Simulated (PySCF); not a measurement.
# C₄H₁₂O₂S₂Zr: geometry relaxation

- system: C₄H₁₂O₂S₂Zr (Zr(SMe)2(OMe)2)
- method: PBE0-D3(BJ)/def2-SVP geometry optimisation, gas phase (PySCF 2.14.0)

The run did not end well. It belongs to a series of runs on one base structure; here: two ligands: OMe to SMe.

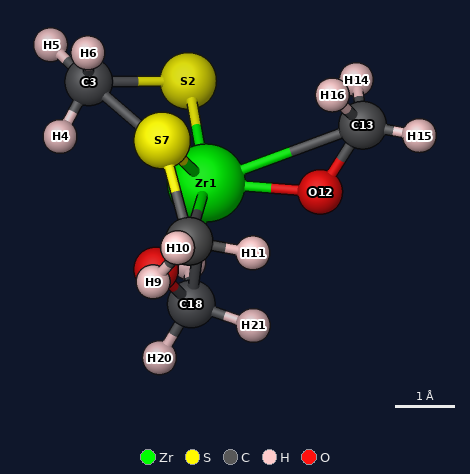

Fig. 1: The structure as given in the input (ball-and-stick view, seen at a tilt; atoms are numbered from 1 in the order of the input). Sticks mark near contacts. Bond lengths as drawn: C–H 1.00 to 1.18 Å, C–O 1.38 to 1.44 Å, C–S 1.81 to 1.85 Å, C–Zr 2.70 to 2.92 Å, O–Zr 1.79 to 1.95 Å and S–Zr 2.43 Å.

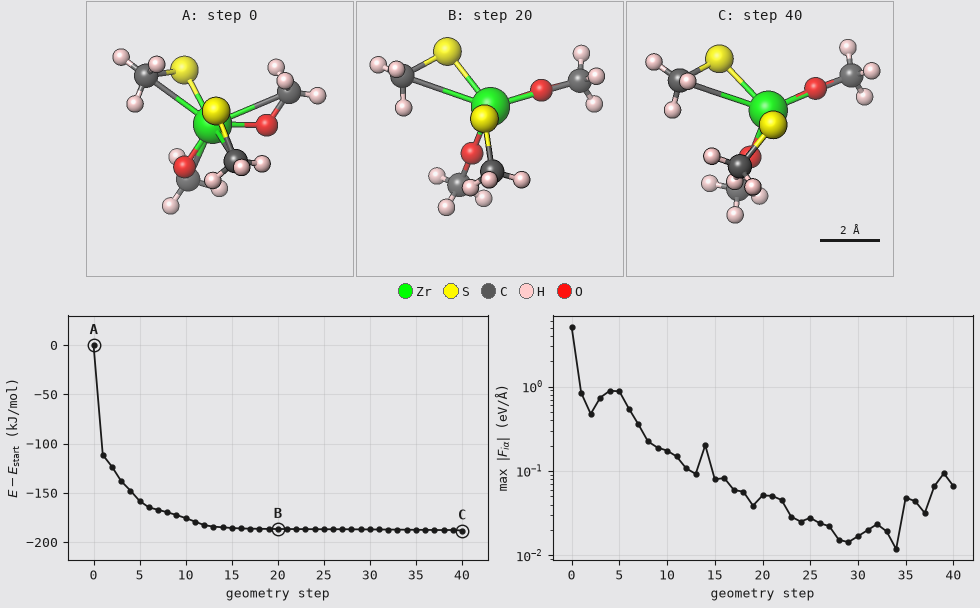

Fig. 2: Frames of the relaxation (ball-and-stick view, seen at a tilt) above the curves, on which the letters mark them (steps are counted from 0).

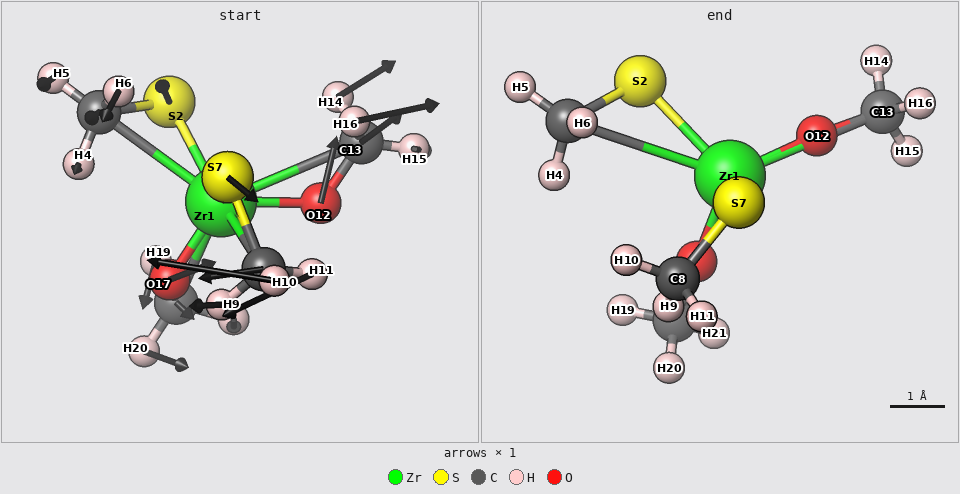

Fig. 3: Before (left) and after (right) the relaxation, at one scale (ball-and-stick view, seen at a tilt). The black arrows give the displacements, at true length. The relaxation stopped without meeting its thresholds, so the last structure isn't shown to be converged. Over 40 geometry steps the energy falls by 188.1 kJ/mol. The largest force component goes from 5.1 to 0.066 eV/Å. The atom that moves furthest after the best rigid fit is H10 (2.48 Å). By element the largest moves are H 2.48 Å, O 1.30 Å, C 1.24 Å, S 1.00 Å, Zr 0.72 Å. Distances before and after: Zr1–C18 2.700 → 3.294 Å, Zr1–C3 2.822 → 3.280 Å, Zr1–C8 2.915 → 3.370 Å, Zr1–C13 2.876 → 3.289 Å. Among the angles that change: Zr1–O17–C18 113.1° → 173.5°, Zr1–O12–C13 118.4° → 175.4°, Zr1–C13–H15 150.0° → 109.0°. (Atoms are counted from 1 in the order of the input.)

The input and output of the run follow.

Input:
```
{"job": {"xc": "PBE0", "basis": "def2-SVP", "d3": "d3bj", "grid": 1, "maxiter": 40, "shake": 0.03, "kind": "geom"}, "charge": 0, "multiplicity": 1}
Zr    -0.040260    -0.022010     0.103910
S     -0.062210     0.223760     2.517250
C      1.359210    -0.890080     2.395810
H      1.271560    -1.755430     1.798360
H      1.657420    -1.221500     3.403520
H      2.257010    -0.318840     1.989380
S      2.148710     0.460850    -0.831130
C      1.372740     0.004130    -2.446140
H      0.997620    -1.042990    -2.315270
H      2.063810     0.088840    -3.189690
H      0.450690     0.646240    -2.608620
O     -1.165910     1.435210    -0.533110
C     -0.830790     2.729150    -0.177280
H     -0.920080     2.833050     0.965530
H     -1.359740     3.436650    -0.651690
H      0.317820     2.899800    -0.396270
O     -0.602410    -1.674470    -0.288420
C     -1.986310    -1.892810     0.037260
H     -2.149340    -1.782370     1.111790
H     -2.314390    -2.921770    -0.219620
H     -2.651900    -1.219420    -0.595160
```

The first line tells a small driver script what to run in PySCF; the rest is the geometry in Å.

Launch command:
```bash
OMP_NUM_THREADS=1 python <driver script> task.json out
```

What the program printed:
```
step   0  E = -1152.55524103  max force = 0.099596
step   1  E = -1152.59764957  max force = 0.016393
step   2  E = -1152.60222409  max force = 0.009225
step   3  E = -1152.60780173  max force = 0.014386
step   4  E = -1152.61144703  max force = 0.017348
step   5  E = -1152.61545779  max force = 0.017079
step   6  E = -1152.61793368  max force = 0.010651
step   7  E = -1152.61888077  max force = 0.006923
step   8  E = -1152.61982625  max force = 0.004353
step   9  E = -1152.62089228  max force = 0.003680
step  10  E = -1152.62208027  max force = 0.003396
step  11  E = -1152.62342536  max force = 0.002889
step  12  E = -1152.62478328  max force = 0.002092
step  13  E = -1152.62537974  max force = 0.001796
step  14  E = -1152.62564121  max force = 0.003933
step  15  E = -1152.62591218  max force = 0.001554
step  16  E = -1152.62608755  max force = 0.001603
step  17  E = -1152.62616947  max force = 0.001160
step  18  E = -1152.62622283  max force = 0.001107
step  19  E = -1152.62627058  max force = 0.000756
step  20  E = -1152.62629733  max force = 0.000997
step  21  E = -1152.62631180  max force = 0.000990
step  22  E = -1152.62632929  max force = 0.000880
step  23  E = -1152.62634904  max force = 0.000560
step  24  E = -1152.62637101  max force = 0.000490
step  25  E = -1152.62639293  max force = 0.000543
step  26  E = -1152.62640024  max force = 0.000468
step  27  E = -1152.62637838  max force = 0.000431
step  28  E = -1152.62642479  max force = 0.000297
step  29  E = -1152.62644842  max force = 0.000280
step  30  E = -1152.62646599  max force = 0.000328
step  31  E = -1152.62649209  max force = 0.000387
step  32  E = -1152.62652023  max force = 0.000458
step  33  E = -1152.62654527  max force = 0.000376
step  34  E = -1152.62657181  max force = 0.000232
step  35  E = -1152.62661574  max force = 0.000941
step  36  E = -1152.62663787  max force = 0.000854
step  37  E = -1152.62669160  max force = 0.000619
step  38  E = -1152.62670862  max force = 0.001284
step  39  E = -1152.62667915  max force = 0.001825
step  40  E = -1152.62690148  max force = 0.001289
optimisation not converged
```

Trajectory as extended XYZ (Å, eV, eV/Å), 5 of the 41 frames kept, from step=0 to step=40:
```
21
Properties=species:S:1:pos:R:3:forces:R:3 step=0 energy=-31362.62557
Zr   -0.0403   -0.0220    0.1039    2.0508   5.1214   1.2263
S    -0.0622    0.2238    2.5173   -0.5939   0.0508   0.2521
C     1.3592   -0.8901    2.3958    2.2166   2.0151   0.7924
H     1.2716   -1.7554    1.7984   -0.5861  -1.5589  -1.0192
H     1.6574   -1.2215    3.4035   -0.1624  -0.0223  -0.0472
H     2.2570   -0.3188    1.9894   -0.7698  -0.6362   0.5240
S     2.1487    0.4608   -0.8311    0.5226   0.1636  -0.2140
C     1.3727    0.0041   -2.4461   -3.6607  -0.4937   3.2665
H     0.9976   -1.0430   -2.3153    0.4149   0.4193  -0.6728
H     2.0638    0.0888   -3.1897    2.1169   0.2560  -2.5561
H     0.4507    0.6462   -2.6086    1.0262  -0.3779  -0.2738
O    -1.1659    1.4352   -0.5331   -0.5204  -0.7984  -0.3238
C    -0.8308    2.7292   -0.1773    4.6973  -2.3433   3.4672
H    -0.9201    2.8331    0.9655   -0.0863   0.3104  -1.3300
H    -1.3597    3.4367   -0.6517   -2.4806   2.9765  -2.0947
H     0.3178    2.8998   -0.3963   -1.8326   0.0404   0.2498
O    -0.6024   -1.6745   -0.2884   -2.8377  -4.8347  -0.9606
C    -1.9863   -1.8928    0.0373   -0.3690  -0.3424  -1.3699
H    -2.1493   -1.7824    1.1118   -0.1357   0.3132   0.2734
H    -2.3144   -2.9218   -0.2196    0.4106   0.1526  -0.0351
H    -2.6519   -1.2194   -0.5952    0.5790  -0.4114   0.8452
21
Properties=species:S:1:pos:R:3:forces:R:3 step=10 energy=-31364.44436
Zr    0.0719    0.2201    0.3004   -0.0607  -0.0142  -0.0764
S     0.6349    0.3434    2.6735    0.0636   0.0213  -0.0116
C     1.6899   -1.1598    2.6848   -0.0782  -0.0425   0.0156
H     1.2965   -1.9561    2.0319    0.0201   0.0154  -0.0136
H     1.7003   -1.5523    3.7107    0.0085   0.0011   0.0042
H     2.7158   -0.9153    2.3802    0.0086  -0.0031   0.0118
S     2.1748    0.1350   -0.9803   -0.0260  -0.0140  -0.0208
C     1.5023   -0.1501   -2.6627    0.0270  -0.0262   0.0213
H     1.0132   -1.1313   -2.7389   -0.0013  -0.0031  -0.0023
H     2.3470   -0.1255   -3.3647   -0.0001  -0.0030  -0.0028
H     0.7943    0.6388   -2.9548   -0.0046  -0.0007  -0.0021
O    -0.8748    1.8309   -0.0965    0.1662   0.0213   0.1717
C    -1.0553    3.2000   -0.2396   -0.1746   0.0214  -0.1091
H    -1.1826    3.6799    0.7454    0.0087   0.0034   0.0062
H    -1.9597    3.4092   -0.8385    0.0440   0.0069   0.0119
H    -0.1896    3.6645   -0.7416    0.0046   0.0106  -0.0061
O    -1.0342   -1.3108   -0.0708   -0.0270   0.0879   0.0757
C    -2.2088   -2.0426    0.0361    0.0253  -0.0772  -0.0655
H    -2.4628   -2.2353    1.0934    0.0021  -0.0031   0.0042
H    -2.1026   -3.0175   -0.4699   -0.0025  -0.0023  -0.0053
H    -3.0574   -1.5093   -0.4276   -0.0037   0.0004  -0.0070
21
Properties=species:S:1:pos:R:3:forces:R:3 step=20 energy=-31364.55911
Zr    0.1161    0.5569    0.3845    0.0084   0.0193   0.0355
S     0.9039    0.4848    2.6894    0.0251  -0.0513  -0.0280
C     1.5283   -1.2403    2.6292   -0.0048  -0.0046   0.0021
H     0.9935   -1.8592    1.8901    0.0203   0.0302   0.0190
H     1.3797   -1.6945    3.6186   -0.0005   0.0079  -0.0019
H     2.5995   -1.2423    2.3833   -0.0322   0.0061   0.0043
S     2.1433    0.2069   -0.9621   -0.0337  -0.0019  -0.0197
C     1.4853   -0.6521   -2.4409    0.0145   0.0001   0.0003
H     0.9882   -1.5942   -2.1699    0.0052   0.0158  -0.0050
H     2.3365   -0.8791   -3.0978   -0.0007  -0.0075   0.0099
H     0.7846   -0.0160   -3.0006    0.0070  -0.0069   0.0103
O    -0.6625    2.2845    0.1442   -0.0171  -0.0054  -0.0338
C    -1.1778    3.5321   -0.1692    0.0066  -0.0035   0.0030
H    -1.3602    4.1147    0.7499   -0.0010  -0.0041  -0.0025
H    -2.1356    3.4408   -0.7118    0.0270   0.0020   0.0061
H    -0.4729    4.1018   -0.8000   -0.0136  -0.0153   0.0011
O    -1.0292   -0.9229   -0.0252   -0.0263  -0.0004  -0.0003
C    -1.9556   -1.9340   -0.2188    0.0056  -0.0047  -0.0072
H    -2.2509   -2.3881    0.7438    0.0123   0.0042  -0.0119
H    -1.5329   -2.7314   -0.8563   -0.0116   0.0198   0.0179
H    -2.8681   -1.5526   -0.7098    0.0096   0.0000   0.0008
21
Properties=species:S:1:pos:R:3:forces:R:3 step=30 energy=-31364.56370
Zr    0.0716    0.6277    0.3393   -0.0067  -0.0028   0.0054
S     0.8038    0.6136    2.6670    0.0031  -0.0147  -0.0061
C     1.4277   -1.1096    2.6757   -0.0093   0.0118   0.0088
H     0.9290   -1.7442    1.9268   -0.0048  -0.0069  -0.0042
H     1.2326   -1.5416    3.6667    0.0063  -0.0013   0.0017
H     2.5078   -1.1148    2.4784    0.0114  -0.0027  -0.0013
S     2.1135    0.2197   -0.9656   -0.0088   0.0116  -0.0041
C     1.6021   -0.9946   -2.2351    0.0115   0.0016   0.0097
H     0.8803   -1.7208   -1.8379   -0.0061  -0.0034  -0.0009
H     2.5013   -1.5346   -2.5620    0.0003  -0.0016  -0.0021
H     1.1653   -0.4846   -3.1044   -0.0004   0.0013  -0.0054
O    -0.6654    2.3596    0.0230    0.0008   0.0074  -0.0046
C    -1.1016    3.6161   -0.3655    0.0067  -0.0169   0.0018
H    -1.2785    4.2520    0.5184    0.0005   0.0038   0.0007
H    -2.0449    3.5482   -0.9338   -0.0122   0.0009  -0.0028
H    -0.3495    4.1126   -1.0024    0.0044   0.0068   0.0004
O    -1.0852   -0.8502   -0.0446    0.0124   0.0049  -0.0042
C    -2.0258   -1.8452   -0.2494   -0.0042   0.0048   0.0083
H    -2.3185   -2.3127    0.7067   -0.0034  -0.0009   0.0039
H    -1.6171   -2.6362   -0.9024    0.0015  -0.0038  -0.0066
H    -2.9355   -1.4443   -0.7288   -0.0035   0.0003   0.0019
21
Properties=species:S:1:pos:R:3:forces:R:3 step=40 energy=-31364.57555
Zr   -0.0132    0.7223    0.0852   -0.0112   0.0154   0.0009
S     0.7609    0.6798    2.4075    0.0180  -0.0146   0.0089
C     1.6100   -0.9437    2.3978   -0.0419   0.0450   0.0311
H     0.9480   -1.7515    2.0554   -0.0174  -0.0379  -0.0141
H     1.9115   -1.1666    3.4302    0.0104  -0.0134   0.0046
H     2.5045   -0.9057    1.7624    0.0457  -0.0067  -0.0141
S     1.9177    0.1932   -1.3396    0.0076   0.0062  -0.0036
C     1.7446   -1.6125   -1.5937    0.0141   0.0383   0.0316
H     0.7166   -1.9563   -1.4178   -0.0199  -0.0052  -0.0005
H     2.4250   -2.1491   -0.9185    0.0045  -0.0113   0.0032
H     2.0214   -1.8422   -2.6309    0.0052  -0.0073  -0.0162
O    -0.6143    2.5050   -0.2107    0.0029   0.0315  -0.0341
C    -1.0865    3.7708   -0.5255    0.0236  -0.0663   0.0254
H    -1.1729    4.3845    0.3864   -0.0014   0.0201  -0.0001
H    -2.0788    3.7138   -1.0013   -0.0569   0.0020  -0.0106
H    -0.3996    4.2774   -1.2231    0.0180   0.0252  -0.0007
O    -1.2841   -0.6838   -0.1906    0.0342  -0.0129  -0.0317
C    -2.3079   -1.6060   -0.3218   -0.0136   0.0095   0.0185
H    -2.4809   -2.1377    0.6294   -0.0204  -0.0023   0.0176
H    -2.0577   -2.3582   -1.0898    0.0095  -0.0136  -0.0217
H    -3.2511   -1.1173   -0.6207   -0.0110  -0.0015   0.0055
```

What the run reported:

| quantity | value |
| --- | --- |
| outcome | not converged |
| total energy | −1152.626901 hartree |
| dipole moment | 3.42 D |
| point group | C1 |
| hardware | 1 CPU thread, shared host |
| wall time | 45 min |
| peak memory | 1.3 GiB |

What went wrong:

The run did not converge. At least one of its steps failed, so the values that rest on that step are not results.

Hardware: one thread of AMD EPYC. The machine was shared with other jobs.
